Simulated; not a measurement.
# MgO: p-type power factor against doping

MgO in the cubic space group Fm3̄m; a = 4.215 Å, at 600 K. Bands from Quantum ESPRESSO (PBEsol, 18 × 18 × 18 k-points) were interpolated to a fine mesh. The curves assume rigid bands and one relaxation time τ for all carriers.

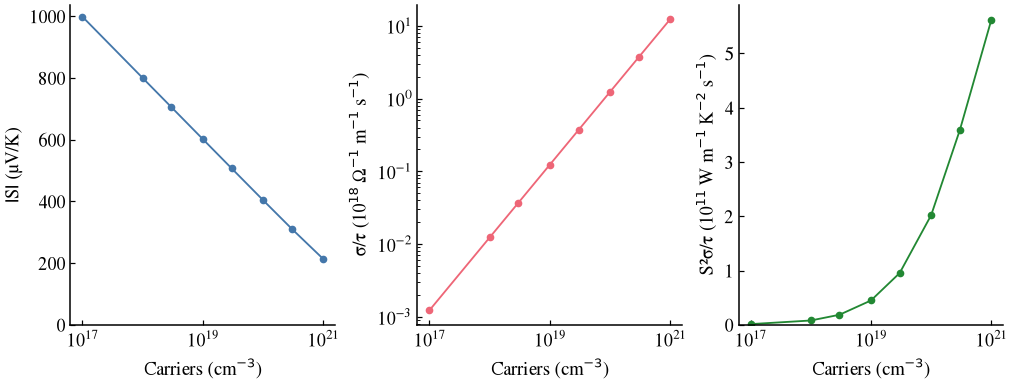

|S| falls with doping while the conductivity rises, so their combination S²σ has a best doping. Here S²σ/τ still rises at 10²¹ cm⁻³, the heaviest doping shown, where |S| is 214 µV/K. To turn this into a power factor one needs τ, which these bands don't give: with τ = 10 fs it would be 56 µW cm⁻¹ K⁻². A crystal with so wide a gap can hardly be doped like this; the curves show what its bands alone would give. Holes in wide-gap oxides tend to be trapped, so they may not conduct in bands at all.

Unless a measurement is named, the values are calculated.

Measured cost of this study's runs, whether or not they are used above (Quantum ESPRESSO's pw.x, PBEsol, MgO, 2 atoms, cutoff 45 Ry), all on 4 MPI ranks of Intel Xeon Platinum 8375C at 2.90GHz (Ice Lake), shared host:

| run | k-mesh | dense mesh | runs | wall time |
| --- | --- | --- | --- | --- |
| SCF | 8×8×8 | – | 2 | 2 to 2.2 s each |
| cell relaxation | 8×8×8 | – | 1 | 4.7 s |
| states at fixed density | 18×18×18 | 18×18×18 | 1 | 3.5 s |
| bands at fixed density | – | – | 2 | 1.9 to 2.5 s each |

Each time is that of one step. Some steps read the files of earlier runs, which need not all be listed here.

[This study's Quantum ESPRESSO runs used version 7.5.]
